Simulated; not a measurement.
# Is V3BiB antiperovskite a stable metal?

Question: is the lattice of V3BiB antiperovskite stable, and if so, what are its coupling constant and resistivity?

Program: an electronic-structure code. Level of theory: DFT PBEsol, scalar-relativistic, plane waves, PAW. Results are calculated unless marked as measured.

The structure was built from a prototype and need not be the compound's stable phase.

### Step 1. The starting structure

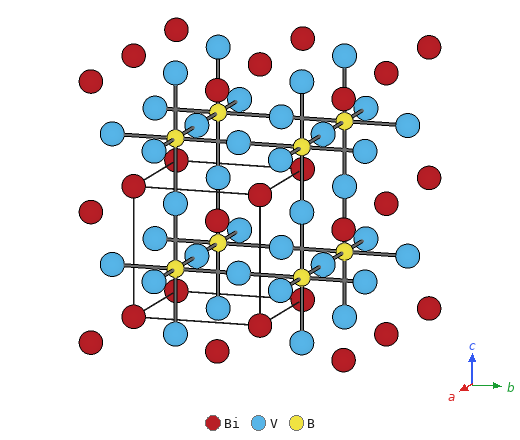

Start, viewed slightly off an axis; bismuth red, vanadium blue, boron yellow. 2×2×2 cells are drawn. Some periodic images of atoms are drawn too.

Coordinates:

```cif
data_structure
_symmetry_space_group_name_H-M 'Pm-3m'
_symmetry_Int_Tables_number 221
_cell_length_a 4.3217
_cell_length_b 4.3217
_cell_length_c 4.3217
_cell_angle_alpha 90.000
_cell_angle_beta 90.000
_cell_angle_gamma 90.000
_cell_volume 80.72
loop_
_atom_site_label
_atom_site_type_symbol
_atom_site_symmetry_multiplicity
_atom_site_Wyckoff_symbol
_atom_site_fract_x
_atom_site_fract_y
_atom_site_fract_z
_atom_site_occupancy
Bi1 Bi 1 a 0.00000 0.00000 0.00000 1
V1 V 3 c 0.50000 0.50000 0.00000 1
B1 B 1 b 0.50000 0.50000 0.50000 1
```

### Step 2. Rough relaxation

The start is far from rest, so a relaxation with loose thresholds does the first part.

The input, input.yaml:

```yaml
crystal:
  lattice:
    - [4.32168, 0.0, 0.0]
    - [0.0, 4.32168, 0.0]
    - [0.0, 0.0, 4.32168]
  atoms:
    - { symbol: Bi, position: [0.0, 0.0, 0.0] }
    - { symbol: V, position: [0.5, 0.5, 0.0] }
    - { symbol: V, position: [0.5, 0.0, 0.5] }
    - { symbol: V, position: [0.0, 0.5, 0.5] }
    - { symbol: B, position: [0.5, 0.5, 0.5] }
kpoints:
  mp_grid: { grid: [6, 6, 6] }
hamiltonian:
  xc: pbesol
scf:
  occupations: { method: gaussian, width: 0.1 }
output:
  forces: true
  stress: true
  eigenvalues: true
relax:
  adjacent_minimum: "off"
  f_tol: 0.05
  max_steps: 80
  cell: { stress_tol: 0.5 }
```

Command:

```bash
> dft run input.yaml --threads 4 --pin off --max-ram 16384MiB --backend cpu --events-out ev --progress --plain --runs-dir out
```

Numbers of over 12 decimals in the logs are rounded to 6 here.

What it wrote:

```text
The last accepted step is kept in <dir> (removed where the run ends without a failure and the disk answers)
Engine: dft, aarch64-unknown-linux-gnu
Pseudopotentials: kind: paw
Pseudopotential: Bi, paw, valence charge 15, recommended cutoff 420 eV (normal), Bi.paw
Pseudopotential: V, paw, valence charge 13, recommended cutoff 420 eV (normal), V.paw
Pseudopotential: B, paw, valence charge 3, recommended cutoff 420 eV (normal), B.paw
Functional definition: PBEsol
  exchange = pbesol_x
  correlation = pbesol_c
Crystal: 5 atoms, lattice volume = 80.716 Å³
Basis set: ecut = 420 eV, 1575 PW (Γ), exchange–correlation on 60×60×60 points (8 copies of the dense FFT grid, shifted against one another)
Bands: 35, of which v1, the nominal top of the filled ones, is band 29 counted from 1 (28 counted from 0)
Symmetry: 48 space group operations
Space group: Pm-3m (ITA 221), of the structure as read, at distance tolerance 4.3e-5 Å
k-points: 20 of 216
Non-local potential: Bi, projectors of the file, l = 0: 2, l = 1: 2, l = 2: 2, l = 3: 2
Non-local potential: V, projectors of the file, l = 0: 3, l = 1: 2, l = 2: 3, l = 3: 1
Non-local potential: B, projectors of the file, l = 0: 2, l = 1: 2, l = 2: 1
PAW form: soft (Blöchl's): semilocal exchange-correlation on the pseudo side does not see the compensation charge
PAW frozen core: Bi, regenerated for the run's functional, and the local potential with it (the file was generated under x = pbe(κ = 0.804, μ = 0.219515), c = pbe(β = 0.066725))
PAW frozen core: V, regenerated for the run's functional, and the local potential with it (the file was generated under x = pbe(κ = 0.804, μ = 0.219515), c = pbe(β = 0.066725))
PAW frozen core: B, regenerated for the run's functional, and the local potential with it (the file was generated under x = pbe(κ = 0.804, μ = 0.219515), c = pbe(β = 0.066725))
PAW one-centre angular grid: Bi, 590 points (default); XC on 64 Gauss nodes
PAW one-centre angular grid: V, 590 points (default); XC on 64 Gauss nodes
PAW one-centre angular grid: B, 110 points (default); XC on 64 Gauss nodes
Initial density: superposition of atomic densities (neutral atoms: chi_scale 0, normalization atom), corrected by the library's trained network
Initial wavefunctions: pseudopotential atomic-orbital guess
Functional: x = pbesol(κ = 0.804, μ = 0.123457), c = pbesol(β = 0.046)
SCF iter   1: F=—  HF=-21049.463658 eV  |F-HF|=—  |Δ(HF+E_count)|=         —  Δρ=9.42e-3  dr2=7.64e-2  ethr=1.77e-3  ⟨swp⟩=5.3  Hψ=2401  notcnv=0
preconditioner: auto → Kerker (q_TF=auto, 2.575 Å⁻¹)  [metal: Δε(μ)=0.006 eV  Ē_g=10.093 eV  σ=0.100 eV  W_gap=0.03  n_scr=26 (ndim 8)  ℏωp=23.7 eV  f_vac=0.000  D(μ)=8.92/eV (n_scr^D=122)]
SCF iter   2: F=—  HF=-21049.449068 eV  |F-HF|=—  |Δ(HF+E_count)|=   1.46e-2  Δρ=4.66e-3  dr2=1.97e-2  ethr=1.34e-4  ⟨swp⟩=1.1  Hψ=877  notcnv=0
SCF iter   3: F=—  HF=-21049.444402 eV  |F-HF|=—  |Δ(HF+E_count)|=   4.67e-3  Δρ=8.79e-4  dr2=8.43e-4  ethr=3.46e-5  ⟨swp⟩=2.0  Hψ=896  notcnv=0
SCF iter   4: F=—  HF=-21049.444228 eV  |F-HF|=—  |Δ(HF+E_count)|=   1.74e-4  Δρ=3.81e-4  dr2=1.31e-4  ethr=1.48e-6  ⟨swp⟩=2.0  Hψ=918  notcnv=0
SCF iter   5: F=—  HF=-21049.444195 eV  |F-HF|=—  |Δ(HF+E_count)|=   3.28e-5  Δρ=1.51e-4  dr2=1.51e-5  ethr=2.29e-7  ⟨swp⟩=2.0  Hψ=887  notcnv=0
SCF iter   6: F=—  HF=-21049.444243 eV  |F-HF|=—  |Δ(HF+E_count)|=   4.84e-5  Δρ=3.47e-5  dr2=7.86e-7  ethr=2.64e-8  ⟨swp⟩=2.0  Hψ=901  notcnv=0
SCF iter   7: F=-21049.444243 eV  HF=-21049.444243 eV  |F-HF|=2.00e-8  |Δ(HF+E_count)|=   2.26e-8  Δρ=8.23e-6  dr2=5.29e-8  ethr=1.75e-10  ⟨swp⟩=7.1  Hψ=3044  notcnv=0
SCF 1 converged in 7 iterations: F = -21049.444243 eV  dr2 = 5.29e-8
  greatest PAW one-centre occupation: 0.999 electrons in one spin orbital (limit 2), on the V atom at site 2 (counted from 0), in its partial waves of l = 0
relax step   1: F+E_penalty+E_count = -21049.44424340 eV  Δ(F+E_penalty+E_count) = +0.000e0 eV  max|allowed force component| = 5.859e-29 eV/Å  Δτ_max = 0.0000 Å  P = -16.979 GPa  Ω = 80.716 Å³  (7 SCF iters, dr2 threshold 1.00e-7 eV, accepted)
Crystal: 5 atoms, lattice volume = 69.477 Å³
Basis set: ecut = 420 eV, 1357 PW (Γ), exchange–correlation on 60×60×60 points (8 copies of the dense FFT grid, shifted against one another)
Initial density: handed on by an earlier stage of this run
Initial wavefunctions: those handed on with the density
iter 1 solved again at ethr=1.59e-3 eV; its pass at ethr=3.10e-3 eV (dr2=9.05e-1 eV) is discarded
SCF iter   1: F=—  HF=-21050.325864 eV  |F-HF|=—  |Δ(HF+E_count)|=         —  Δρ=2.25e-2  dr2=9.19e-1  ethr=1.59e-3  ⟨swp⟩=1.0  Hψ=3595  notcnv=0
preconditioner: auto → Kerker (q_TF=auto, 2.640 Å⁻¹)  [metal: Δε(μ)=0.010 eV  Ē_g=10.458 eV  σ=0.100 eV  W_gap=0.06  n_scr=18 (ndim 8)  ℏωp=25.6 eV  f_vac=0.000  D(μ)=7.20/eV (n_scr^D=92)]
SCF iter   2: F=—  HF=-21050.157460 eV  |F-HF|=—  |Δ(HF+E_count)|=   1.68e-1  Δρ=1.14e-2  dr2=2.98e-1  ethr=1.59e-3  ⟨swp⟩=2.0  Hψ=933  notcnv=0
SCF iter   3: F=—  HF=-21050.078706 eV  |F-HF|=—  |Δ(HF+E_count)|=   7.88e-2  Δρ=3.47e-3  dr2=1.54e-2  ethr=5.22e-4  ⟨swp⟩=2.0  Hψ=1142  notcnv=0  defer=12
SCF iter   4: F=—  HF=-21050.073103 eV  |F-HF|=—  |Δ(HF+E_count)|=   5.60e-3  Δρ=1.21e-3  dr2=1.96e-3  ethr=2.71e-5  ⟨swp⟩=2.0  Hψ=1033  notcnv=0  defer=16
SCF iter   5: F=—  HF=-21050.072555 eV  |F-HF|=—  |Δ(HF+E_count)|=   5.48e-4  Δρ=3.99e-4  dr2=8.19e-5  ethr=3.44e-6  ⟨swp⟩=2.0  Hψ=901  notcnv=0  defer=16
SCF iter   6: F=—  HF=-21050.072524 eV  |F-HF|=—  |Δ(HF+E_count)|=   3.15e-5  Δρ=5.21e-5  dr2=1.38e-6  ethr=1.44e-7  ⟨swp⟩=2.0  Hψ=898  notcnv=0  defer=16
SCF iter   7: F=-21050.072524 eV  HF=-21050.072524 eV  |F-HF|=2.09e-7  |Δ(HF+E_count)|=   8.88e-8  Δρ=2.74e-5  dr2=4.38e-7  ethr=8.77e-10  ⟨swp⟩=8.2  Hψ=3330  notcnv=0
SCF 2 converged in 7 iterations: F = -21050.072524 eV  dr2 = 4.38e-7
relax step   2: F+E_penalty+E_count = -21050.07252390 eV  Δ(F+E_penalty+E_count) = -6.283e-1 eV  max|allowed force component| = 1.004e-29 eV/Å  Δτ_max = 0.0000 Å  P = +1.860 GPa  Ω = 69.477 Å³  energy of the carried Pulay correction = +4.489e-3 eV  (7 SCF iters, dr2 threshold 5.00e-7 eV, accepted)
Crystal: 5 atoms, lattice volume = 70.445 Å³
iter 1 solved again at ethr=1.63e-5 eV; its pass at ethr=3.10e-3 eV (dr2=9.27e-3 eV) is discarded
SCF iter   1: F=—  HF=-21050.078885 eV  |F-HF|=—  |Δ(HF+E_count)|=         —  Δρ=2.22e-3  dr2=9.49e-3  ethr=1.63e-5  ⟨swp⟩=1.8  Hψ=3136  notcnv=0
preconditioner: auto → Kerker (q_TF=auto, 2.634 Å⁻¹)  [metal: Δε(μ)=0.010 eV  Ē_g=10.637 eV  σ=0.100 eV  W_gap=0.05  n_scr=18 (ndim 8)  ℏωp=25.4 eV  f_vac=0.000  D(μ)=6.75/eV (n_scr^D=80)]
SCF iter   2: F=—  HF=-21050.077162 eV  |F-HF|=—  |Δ(HF+E_count)|=   1.72e-3  Δρ=1.16e-3  dr2=3.20e-3  ethr=1.63e-5  ⟨swp⟩=2.0  Hψ=798  notcnv=0
SCF iter   3: F=—  HF=-21050.076303 eV  |F-HF|=—  |Δ(HF+E_count)|=   8.59e-4  Δρ=3.09e-4  dr2=1.24e-4  ethr=5.62e-6  ⟨swp⟩=2.0  Hψ=910  notcnv=0
SCF iter   4: F=—  HF=-21050.076232 eV  |F-HF|=—  |Δ(HF+E_count)|=   7.17e-5  Δρ=1.19e-4  dr2=1.85e-5  ethr=2.17e-7  ⟨swp⟩=2.0  Hψ=962  notcnv=0
SCF iter   5: F=—  HF=-21050.076226 eV  |F-HF|=—  |Δ(HF+E_count)|=   5.08e-6  Δρ=4.53e-5  dr2=1.11e-6  ethr=3.25e-8  ⟨swp⟩=2.0  Hψ=923  notcnv=0
SCF iter   6: F=-21050.076226 eV  HF=-21050.076226 eV  |F-HF|=1.24e-8  |Δ(HF+E_count)|=   2.32e-7  Δρ=7.27e-6  dr2=2.23e-8  ethr=8.77e-10  ⟨swp⟩=5.5  Hψ=2705  notcnv=0
SCF 3 converged in 6 iterations: F = -21050.076226 eV  dr2 = 2.23e-8
  greatest PAW one-centre occupation: 0.999 electrons in one spin orbital (limit 2), on the V atom at site 1 (counted from 0), in its partial waves of l = 0
relax step   3: F+E_penalty+E_count = -21050.07622625 eV  Δ(F+E_penalty+E_count) = -3.702e-3 eV  max|allowed force component| = 3.418e-30 eV/Å  Δτ_max = 0.0000 Å  P = -0.468 GPa  Ω = 70.445 Å³  energy of the carried Pulay correction = +4.076e-3 eV  (6 SCF iters, dr2 threshold 5.00e-7 eV, accepted)
Initial wavefunctions: pseudopotential atomic-orbital guess (no wavefunctions were taken with the density)
iter 1 solved again at ethr=1.08e-7 eV; its pass at ethr=3.10e-3 eV (dr2=6.13e-5 eV) is discarded
SCF iter   1: F=—  HF=-21050.072353 eV  |F-HF|=—  |Δ(HF+E_count)|=         —  Δρ=2.19e-4  dr2=4.62e-6  ethr=1.08e-7  ⟨swp⟩=4.1  Hψ=4467  notcnv=0
preconditioner: auto → Kerker (q_TF=auto, 2.634 Å⁻¹)  [metal: Δε(μ)=0.008 eV  Ē_g=10.617 eV  σ=0.100 eV  W_gap=0.04  n_scr=18 (ndim 8)  ℏωp=25.4 eV  f_vac=0.000  D(μ)=6.78/eV (n_scr^D=80)]
SCF iter   2: F=—  HF=-21050.072318 eV  |F-HF|=—  |Δ(HF+E_count)|=   3.52e-5  Δρ=1.30e-4  dr2=3.56e-6  ethr=8.10e-9  ⟨swp⟩=2.0  Hψ=1277  notcnv=0
SCF iter   3: F=—  HF=-21050.072319 eV  |F-HF|=—  |Δ(HF+E_count)|=   1.28e-6  Δρ=2.57e-5  dr2=8.45e-8  ethr=6.25e-9  ⟨swp⟩=2.0  Hψ=874  notcnv=0
SCF iter   4: F=—  HF=-21050.072319 eV  |F-HF|=—  |Δ(HF+E_count)|=   2.77e-8  Δρ=4.40e-6  dr2=7.62e-9  ethr=1.48e-10  ⟨swp⟩=2.0  Hψ=1218  notcnv=0
iter 5 did not close the SCF: its close was put off for the readings that it lacked (scf_convergence_deferred on its scf_iter line)
SCF iter   5: F=-21050.072319 eV  HF=-21050.072319 eV  |F-HF|=5.97e-10  |Δ(HF+E_count)|=   1.08e-8  Δρ=1.55e-6  dr2=1.11e-9  ethr=1.34e-11  ⟨swp⟩=2.0  Hψ=1278  notcnv=0
SCF iter   6: F=-21050.072319 eV  HF=-21050.072319 eV  |F-HF|=3.64e-12  |Δ(HF+E_count)|=  5.82e-11  Δρ=2.37e-7  dr2=2.48e-11  ethr=1.95e-12  ⟨swp⟩=2.2  Hψ=2122  notcnv=0
SCF 4 converged in 6 iterations: F = -21050.072319 eV  dr2 = 2.48e-11
  greatest PAW one-centre occupation: 0.999 electrons in one spin orbital (limit 2), on the V atom at site 3 (counted from 0), in its partial waves of l = 0
relax step   4: F+E_penalty+E_count = -21050.07231934 eV  Δ(F+E_penalty+E_count) = +3.907e-3 eV  max|allowed force component| = 9.046e-30 eV/Å  Δτ_max = 0.0000 Å  P = -0.472 GPa  Ω = 70.445 Å³  stress off target by 4.72e-1 GPa  SCF on the basis re-selected at this cell (its energy is not comparable with the rows above)  (6 SCF iters)
basis re-selected at this cell: Δ(F+E_penalty+E_count) = +3.907e-3 eV, ΔP = -0.004 GPa vs the last step (what re-selecting the basis moved, of the pressure what is left beyond the Pulay correction that the steps carried, after the strain that the cell walked since its last selection, with what the two solves' SCF thresholds leave and, on support functions, any second-order correction that the steps lacked; it is no m [...]
SCF converged after 6 iterations
Free energy (F): -21050.072319 eV
Harris-Foulkes:  -21050.072319 eV  (|F-HF|=3.64e-12)
Internal energy: -21050.038427 eV  (E = F + TS)
E sigma→0 (E₀):  -21050.055373 eV
Entropy (-TS):   -0.033893 eV (-6.779 meV/atom)
Fermi energy:    16.375053 eV
--- Per-component energies (eV) ---
  E_band       = -450.109246
  E_kinetic    = 1366.786240
  E_local      = -4093.499815  (includes V_loc(G=0)·N_el)
  E_nonlocal   = 445.870549
  E_hartree    = 1698.747977
  E_xc         = -570.863888
  E_vxc        = -677.453309  (∫ρ·V_xc dr)
  E_paw        = -13849.630376  (= ΣΔE_a)
  E_vpaw       = -889.309222  (= ΣTr[D̂ρ^β])
  E_aug_tail   = 0.000256  (compensation charges beyond the density's cutoff)
  E_ewald      = -6048.002870
  E_core_change = 0.553500  (= ΣΔE_core)
  E_smearing   = -0.033893  (= −TS)
  E_closure    = 0.000000  (closes the sum)
  Σ components = -21050.072319   (vs F -21050.072319, Δ=0.00e0)
--- Forces (eV/Å), atoms counted from 1 ---
  atom   1  Bi     0.00000000     0.00000000    -0.00000000
  atom   2  V     -0.00000000     0.00000000    -0.00000000
  atom   3  V      0.00000000    -0.00000000     0.00000000
  atom   4  V     -0.00000000     0.00000000    -0.00000000
  atom   5  B     -0.00000000     0.00000000     0.00000000
  max |Σ_I F_I| component: 7.63e-30 eV/Å
--- Stress (GPa, compression-positive) ---
       -0.471973      -0.000000       0.000000
       -0.000000      -0.471973      -0.000000
        0.000000      -0.000000      -0.471973
  P = ⅓ Tr σ = -0.4720 GPa (-4.720 kbar)
--- Band table (eV; the first three rows and the last of 20) ---
  k-point 0: bands = [... 25 lower, 14.3912, 14.3912, 16.9335, 16.9335, 16.9335, 17.5695, 17.5695, 17.9876, ... 2 higher]
  k-point 1: bands = [... 25 lower, 14.4571, 14.7802, 16.1729, 16.8151, 16.9758, 16.9758, 17.5606, 18.0601, ... 2 higher]
  k-point 2: bands = [... 25 lower, 14.6100, 14.8438, 15.8016, 16.5597, 16.9100, 16.9100, 17.4279, 17.7768, ... 2 higher]
  k-point 19: bands = [... 25 lower, 16.0366, 16.0366, 16.0366, 16.0945, 16.0945, 16.0945, 17.3019, 17.3019, ... 2 higher]
--- Relaxed structure (3 steps of the walk, 3 accepted, 1 SCFs on fresh bases) ---
  F+E_penalty+E_count = -21050.07231934 eV   max|allowed force component| = 9.046e-30 eV/Å   (the final SCF, on the basis selected at the relaxed cell)
  cell:  # Å, volume = 70.4450 Å³
    - [4.130000, 0, 0]
    - [0, 4.130000, 0]
    - [0, 0, 4.130000]
  atoms:
    - { symbol: Bi, position: [0, 0, 0] }
    - { symbol: V, position: [0.5, 0.5, 0] }
    - { symbol: V, position: [0.5, 0, 0.5] }
    - { symbol: V, position: [0, 0.5, 0.5] }
    - { symbol: B, position: [0.5, 0.5, 0.5] }
```

Elapsed: 4.4 s, on 4 threads of Arm Neoverse V1, shared host; peak memory 0.43 GiB.

This run has no spin polarisation, although V can carry a moment.

Step by step:

| step | energy less that of the first step (eV) | largest force component (eV/Å) | pressure (GPa) | volume (Å³) |
| --- | --- | --- | --- | --- |
| 1 | 0.0000 | 0.0000 | -16.98 | 80.72 |
| 2 | -0.6283 | 0.0000 | 1.86 | 69.48 |
| 3 | -0.6320 | 0.0000 | -0.47 | 70.44 |
| 4* | -0.6281 | 0.0000 | -0.47 | 70.44 |

Relaxation steps marked * repeat the geometry before them on a plane-wave basis chosen anew for their cell, so energy and pressure can jump there.

Forces are held to the 48 operations that the run works with; a distortion that breaks them can't arise in this run.

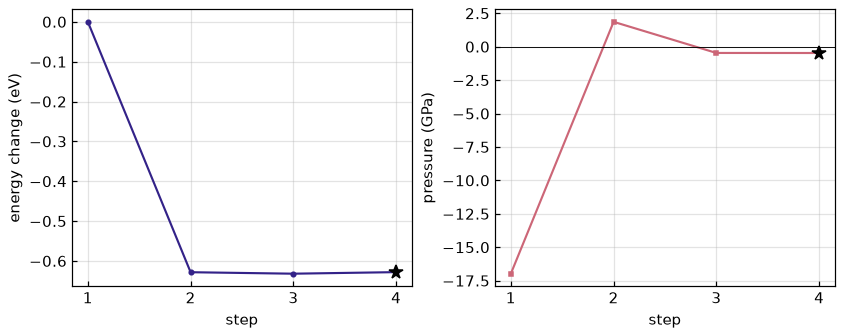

Energy and pressure along the relaxation. Stars mark steps on a basis chosen anew.

| conventional cell, symmetrised | before | after | change |
| --- | --- | --- | --- |
| a (Å) | 4.322 | 4.130 | -4.4 % |
| b (Å) | 4.322 | 4.130 | -4.4 % |
| c (Å) | 4.322 | 4.130 | -4.4 % |
| volume (Å³/atom) | 16.14 | 14.09 | -12.7 % |

The relaxed structure:

```xyz
5
Lattice="4.1300 0.0000 0.0000 0.0000 4.1300 0.0000 0.0000 0.0000 4.1300" Properties=species:S:1:pos:R:3 pbc="T T T"
Bi    0.0000    0.0000    0.0000
V     2.0650    2.0650    0.0000
V     2.0650    0.0000    2.0650
V     0.0000    2.0650    2.0650
B     2.0650    2.0650    2.0650
```

This step gave:

* pressure: -0.4720 GPa
* volume per atom: 14.09 Å³
* metallic on mesh: yes
* gap on the k-mesh: 0 eV

The largest force is now zero by symmetry and the largest stress component 0.47 GPa.

### Step 3. Relaxing cell and atoms

Lattice constant and positions set the bands and the force constants, so the cell is relaxed first.

input.yaml, the sections that differ from step 2:

```yaml
crystal:
  lattice:
    - [4.1299997562, 0.0, 0.0]
    - [0.0, 4.1299997562, 0.0]
    - [0.0, 0.0, 4.1299997562]
  atoms:
    - { symbol: Bi, position: [0.0, 0.0, 0.0] }
    - { symbol: V, position: [0.5, 0.5, 0.0] }
    - { symbol: V, position: [0.5, 0.0, 0.5] }
    - { symbol: V, position: [0.0, 0.5, 0.5] }
    - { symbol: B, position: [0.5, 0.5, 0.5] }
relax:
  adjacent_minimum: "off"
  f_tol: 0.005
  max_steps: 80
  cell: { stress_tol: 0.05 }
# kpoints, hamiltonian, scf, output: as in step 2
```

What it wrote:

```text
[the first part of the log is left out]
  E_core_change = 0.553500  (= ΣΔE_core)
  E_smearing   = -0.033672  (= −TS)
  E_closure    = -0.000000  (closes the sum)
  Σ components = -21050.072635   (vs F -21050.072635, Δ=0.00e0)
[...]
--- Stress (GPa, compression-positive) ---
       -0.001274      -0.000000      -0.000000
        0.000000      -0.001274      -0.000000
       -0.000000      -0.000000      -0.001274
  P = ⅓ Tr σ = -0.0013 GPa (-0.013 kbar)
--- Band table (eV; the first three rows and the last of 20) ---
[...]
--- Relaxed structure (3 steps of the walk, 3 accepted, 1 SCFs on fresh bases) ---
[...]
cell:  # Å, volume = 70.2432 Å³
    - [4.126053, 0, 0]
    - [0, 4.126053, 0]
    - [0, 0, 4.126053]
  atoms:
    - { symbol: Bi, position: [0, 0, 0] }
    - { symbol: V, position: [0.5, 0.5, 0] }
    - { symbol: V, position: [0.5, 0, 0.5] }
    - { symbol: V, position: [0, 0.5, 0.5] }
    - { symbol: B, position: [0.5, 0.5, 0.5] }
```

Elapsed: 4 s, on 4 threads; peak memory 0.43 GiB.

Little changed from the start: no atom moved by 0.005 Å and no cell edge by 0.1 %.

Numbers from this step:

```
pressure        : -0.001274 GPa
volume per atom : 14.05 Å³
```

The largest force is now zero by symmetry and the largest stress component 0.0013 GPa, small enough for phonons.

(Continued in part 2 of 3.)

[Logs are printed without paths, hosts, clocks, repeated set-up lines and the standing remarks that a program may print on its own settings, such as how far it seeks lower states.]

[Hosts, paths, dates, database ids (printed as entryN), source tags and the programs' standing remarks are cut or masked in the printed files.]
